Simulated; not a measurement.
**CH₆N₂OSi: density, localisation and related maps**

```xyz
11

N    -0.5253    0.9238    0.7595
C     0.1226   -0.1943    0.4973
N     0.8437   -0.8250    1.4208
O    -1.2376    0.4939   -1.6340
Si   -0.0054   -0.7396   -1.3605
H    -1.0783    1.2285   -0.0901
H    -0.5358    1.4082    1.6632
H     0.9298   -0.5048    2.3907
H     1.3334   -1.6856    1.1623
H    -1.0230    0.9832   -2.4478
H    -0.8906   -1.9295   -0.9223
```

Method: RKS LDA/def2-SVP.

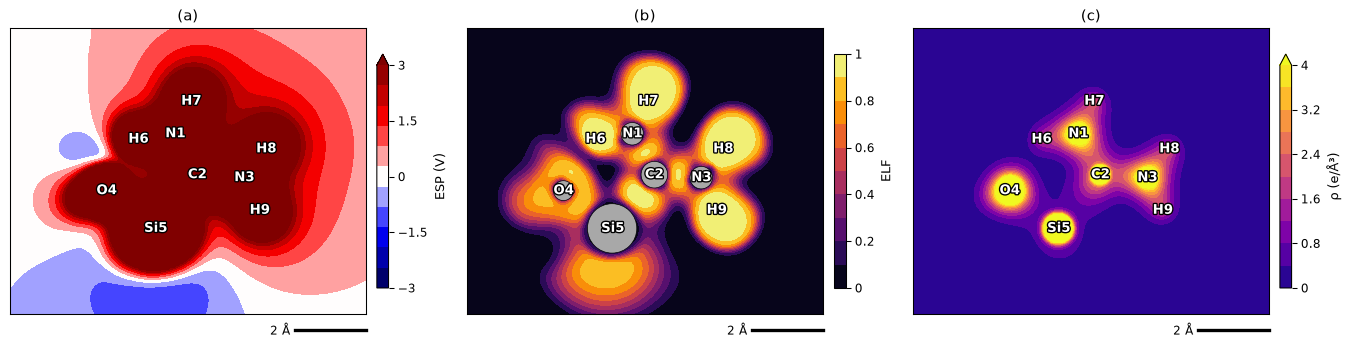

Figure 1. (a) electrostatic potential; (b) ELF; (c) total electron density on the plane of atoms C2, N1 and H7. Grey discs cover the atomic cores in the ELF map.

Q: Describe what can be read from this map.

A: The plane passes through N, C, O, Si and H nuclei. C–N (1.32 Å): ρ at the midpoint is about 2.5 e/Å³; the ELF peaks at about 0.90 between the atoms: localised, covalent bonding. Si–O (1.76 Å): the density is about 0.87 e/Å³ at the midpoint; the ELF peaks at about 0.85 between the atoms, as expected for a polar covalent bond. C–Si (1.94 Å): the density is about 0.82 e/Å³ at the midpoint; the ELF peaks at about 1 between the atoms; localised, covalent bonding. N–H (1.02 Å): the density is about 2.8 e/Å³ at the midpoint; the ELF climbs to about 1 towards the hydrogen, as it does in any bond to H: a covalent bond by its length. The ELF also peaks beside Si5, away from the bonds: lone-pair regions. In this plane, outside the dense part of the molecule, the potential is most negative (−1.4 V) near H11, which lies off the plane.

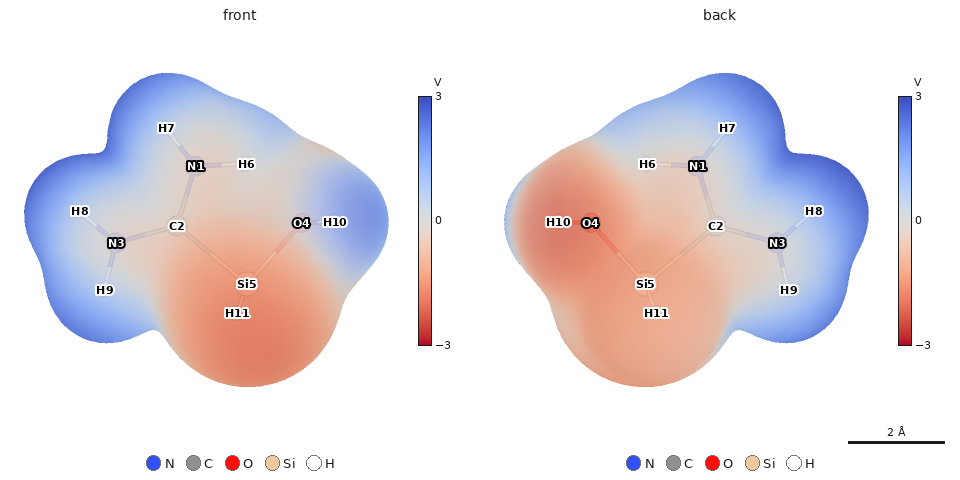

Figure 2. The molecular electrostatic potential painted on the density surface at 0.002 e/bohr³, seen from the front and from behind; the colour scale runs from red (negative) to blue (positive).

Q: Describe the electrostatic potential map.

A: The most negative region (about −1.9 V) lies over O4, the most positive (about +2.6 V) over H8. O4 is a likely acceptor of a hydrogen bond.

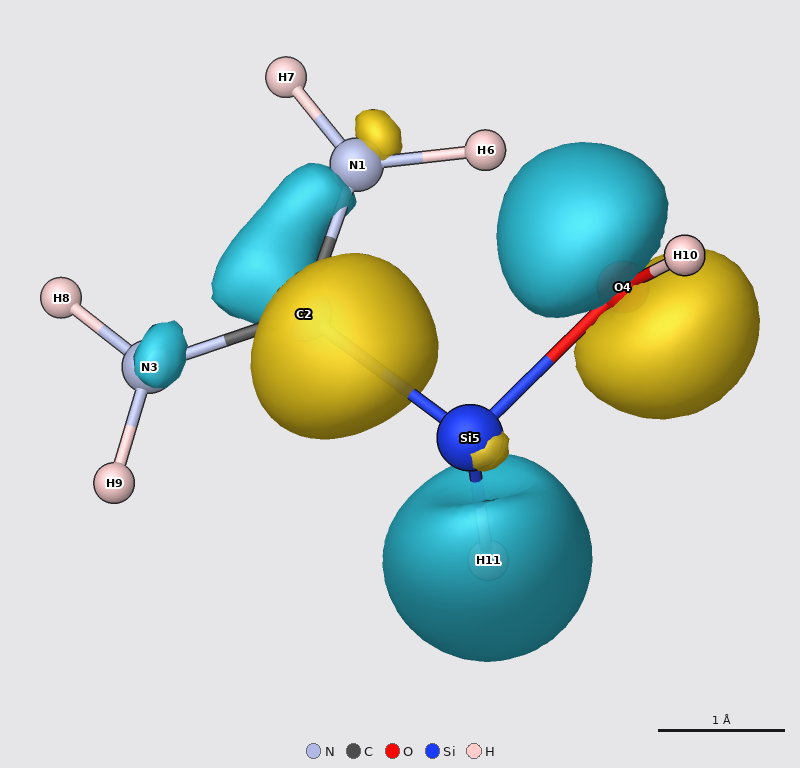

Figure 3. The HOMO−1 at ±0.15 Å⁻³ᐟ² (yellow and cyan are the two phases), seen at a tilt.

Q: Where does this orbital lie, and at what energy?

A: It lies mainly on O4 (about 40 %), Si5 (about 20 %), H11 (about 15 %) and C2 (about 15 %). Its energy is −6.07 eV.

Cost: the LDA/def2-SVP relaxation behind this (11 atoms in its input) took 59 s on 2 threads of Arm Neoverse V1, with a peak memory of 0.15 GiB. Launch command: `dft run input.yaml --threads 2 --pin off --max-ram 3072MiB --backend cpu --events-out ev --progress --plain --runs-dir out`. The host was shared with other jobs. The program was a development build.
